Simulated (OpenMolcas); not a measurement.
H₂: single-point calculation

The run: single-point calculation of H₂, SMILES [H][H]. Method and program: HF/6-31G, RHF (OpenMolcas 26.06).

The geometry comes from this level: PBE0-D4/def2-TZVP.

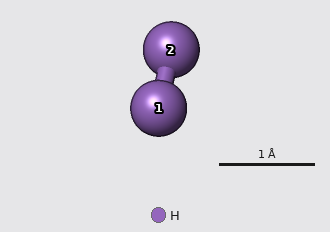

*The structure (ball-and-stick view, seen at an oblique angle; atoms are numbered from 1 in the order of the input).*

### Input
```
>>> EXPORT MOLCAS_PRINT=2
&GATEWAY
Coord
geom.xyz
Basis
6-31G
Group
NoSym
&SEWARD
&SCF
PrOrbitals
1 2
```

### File geom.xyz
```
2

H      0.319300    -0.099200     0.165500
H     -0.319300     0.099200    -0.165500
```

Hardware: 1 thread of Intel Xeon @ 2.50GHz (Skylake/Cascade Lake), 96 GiB of memory available, shared host.

Command:
```bash
export MOLCAS_MEM=1860
pymolcas step1.inp > step1.log
```

### What the program printed
```
--- Start Module: gateway ---

                                              &GATEWAY

                       available to each process: 1.9 GB of memory, 1 thread

++    Symmetry information:
      ---------------------

                    Character Table for C1

                             E
                    a        1  x, y, xy, Rz, z, xz, Ry, yz, Rx, I
--

++    Basis set information:
      ----------------------

      Basis set label: H.6-31G.........

      Electronic valence basis set:
      ------------------
      Associated Effective Charge   1.000000 au
      Associated Actual Charge      1.000000 au
      Nuclear Model: Point charge

      Shell  nPrim  nBasis  Cartesian Spherical Contaminant
         s       4       2        X
--

++    Molecular structure info:
      -------------------------

                    ************************************************
                    **** Cartesian Coordinates / bohr, angstrom ****
                    ************************************************

     Center  Label                x              y              z                     x              y              z
        1      H1               0.603390      -0.187461       0.312750              0.319300      -0.099200       0.165500
        2      H2              -0.603390       0.187461      -0.312750             -0.319300       0.099200      -0.165500
--

            Nuclear Potential Energy              0.70921424 au

--- Stop Module: gateway /rc=_RC_ALL_IS_WELL_ ---

--- Start Module: seward ---

                                              &SEWARD

                       available to each process: 1.9 GB of memory, 1 thread

               SEWARD will generate:
                  Multipole Moment integrals up to order  2
                  Kinetic Energy integrals
                  Nuclear Attraction integrals (point charge)
                  One-Electron Hamiltonian integrals
                  Velocity integrals
                  Orbital angular momentum around (  0.0000   0.0000   0.0000 )
                  Velocity quadrupole around (  0.0000   0.0000   0.0000 )
                  Two-Electron Repulsion integrals

                   Integrals are discarded if absolute value <: 1.00E-14
                   Integral cutoff threshold is set to       <: 1.00E-16

            Nuclear Potential Energy              0.70921424 au

      Basis set specifications :
      Symmetry species         a
      Basis functions            4

--- Stop Module: seward /rc=_RC_ALL_IS_WELL_ ---

--- Start Module: scf ---

                                                &SCF

                       available to each process: 1.9 GB of memory, 1 thread

++    Input section:
      --------------

      Header of the integral files:

      Cartesian coordinates in angstrom:
      -----------------------------------------------------
      No.  Label        X            Y            Z
      -----------------------------------------------------
       1   H1         0.31930000  -0.09920000   0.16550000
       2   H2        -0.31930000   0.09920000  -0.16550000
      -----------------------------------------------------
      Nuclear repulsion energy =    0.70921424
--

++    Orbital specifications:
      -----------------------

      Symmetry species               1
                                     a
      Frozen orbitals                0
      Occupied orbitals              1
      Secondary orbitals             3
      Deleted orbitals               0
      Total number of orbitals       4
      Number of basis functions      4
--

      Molecular charge                           0.000

++    Optimization specifications:
      ----------------------------

      SCF Algorithm: Conventional
      Minimized density differences are used
      Number of density matrices in core                 5
      Maximum number of NDDO SCF iterations            400
      Maximum number of HF SCF iterations              400
      Threshold for SCF energy change             1.00E-09
      Threshold for density matrix                1.00E-04
      Threshold for Fock matrix                   1.50E-04
      Threshold for linear dependence             1.00E-09
      Threshold at which DIIS is turned on        1.50E-01
      Maximum depth in the DIIS procedure                5
      Maximum depth in the BFGS Hessian update          30
      Threshold at which QNR/C2DIIS is turned on  7.50E-02
      Threshold for Norm(delta) (QNR/C2DIIS)      1.00E-03
      All orbitals punched on: SCFORB
--

      Input vectors read from INPORB
      Orbital file label: *Guess orbitals

++ Convergence information
                                   SCF        iterations: Energy and convergence statistics

Iter     Tot. SCF        One-elec.       Two-elec.     Energy      Max Dij or  Max Fij      DNorm      TNorm      AccCon     Time
         Energy          Energy          Energy        Change      Delta Norm                                                in Sec.
   1    -1.118612990    -2.437598264     0.609771033   0.00E+00    9.98E-02*   6.86E-02*    9.34E-01   1.73E+00   None         0.
   2    -1.126470594    -2.477939581     0.642254746  -7.86E-03*   1.46E-02*   1.00E-02*    1.51E-01   1.77E+00   EDIIS        0.
   3    -1.126638058    -2.482945832     0.647093533  -1.67E-04*   1.42E-06    1.74E-03*    2.32E-03   1.78E+00   c2DIIS       0.
   4    -1.126641830    -2.483795113     0.647939042  -3.77E-06*   4.74E-07    6.51E-07     2.15E-11   1.78E+00   QNRc2DIIS    0.
   5    -1.126641830    -2.483795429     0.647939357  -7.09E-13    8.30E-08    9.69E-08     7.93E-12   1.78E+00   QNRc2DIIS    0.

       Convergence after   5 Iterations
--

 *****************************************************************************************************************************
 *                                             SCF/KS-DFT Program, Final results                                             *
 *                                                       Final Results                                                       *
 *****************************************************************************************************************************

::    Total SCF energy                                 -1.1266418303
      One-electron energy                              -2.4837954285
      Two-electron energy                               0.6479393574
      Nuclear repulsion energy                          0.7092142408
      Kinetic energy (interpolated)                     1.1191618390
      Virial theorem                                    1.0066835653
      Total spin, S(S+1)                                0.0000000000
      Total spin, S                                     0.0000000000
      Max non-diagonal density matrix element           0.0000001659
      Max non-diagonal Fock matrix element              0.0000000169

      All orbitals with orbital energies smaller than  E(LUMO)+0.5 are printed

++    Molecular orbitals:
      -------------------

      Title: SCF orbitals

      Molecular orbitals for symmetry species 1: a

      Basis set list:
        1 H1     1s
        2 H1     *s
        3 H2     1s
        4 H2     *s

  Index Energy  Occupation Coefficients ...

    1   -0.5940    2.0000          1 H1     1s     ( 0.326),     2 H1     *s     ( 0.273),     3 H2     1s     ( 0.326),     4 H2     *s     ( 0.273),

    2    0.2368    0.0000          2 H1     *s     (-1.699),     4 H2     *s     ( 1.699),

--

++    Molecular charges:
      ------------------

      Mulliken charges per centre and basis function type
      ---------------------------------------------------

                H1      H2
      1s       0.5157  0.5157
      *s       0.4843  0.4843
      Total    1.0000  1.0000

      N-E     -0.0000  0.0000

      Total electronic charge=    2.000000

      Total            charge=    0.000000
--

++    Molecular properties:
      ---------------------

      Charge (e):
                      =   -0.0000
      Dipole Moment (debye):
      Origin of the operator (angstrom)=    0.0000    0.0000    0.0000
                   X= -3.7390E-15               Y=  1.1464E-15               Z= -1.9753E-15           Total=  4.3814E-15
      Quadrupole Moment (debye*angstrom):
      Origin of the operator (angstrom)=    0.0000    0.0000    0.0000
                  XX= -1.7372E+00              XY= -9.7948E-02              XZ=  1.6341E-01              YY= -2.0220E+00
                  YZ= -5.0769E-02              ZZ= -1.9678E+00
      In traceless form (debye*angstrom)
                  XX=  2.5771E-01              XY= -1.4692E-01              XZ=  2.4512E-01              YY= -1.6956E-01
                  YZ= -7.6153E-02              ZZ= -8.8151E-02
--

--- Stop Module: scf /rc=_RC_ALL_IS_WELL_ ---

.##################.
.# Happy landing! #.
.##################.

    Timing: Wall=1.70 User=1.34 System=0.35
```

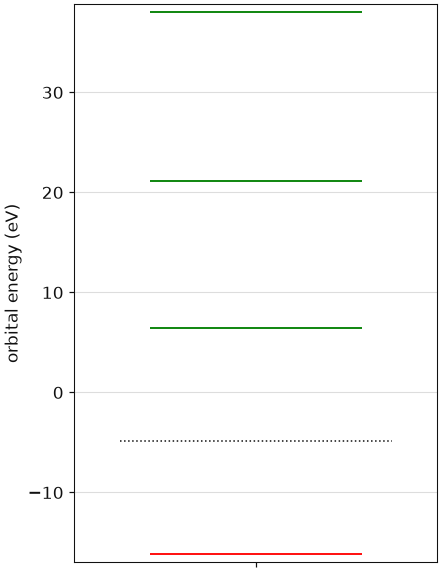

*Orbital energies near the frontier; the dotted line parts filled from empty levels, and levels within 0.02 eV of each other stand side by side.*

Highest filled −16.16 eV, lowest empty 6.44 eV, 22.60 eV apart.

### Results in brief

- outcome: converged
- total energy: −1.126642 hartree
- basis functions: 4
- HOMO: −16.16 eV
- LUMO: 6.44 eV
- dipole moment: 0.00 debye
- wall time: 2 s
- peak memory: 0.37 GiB
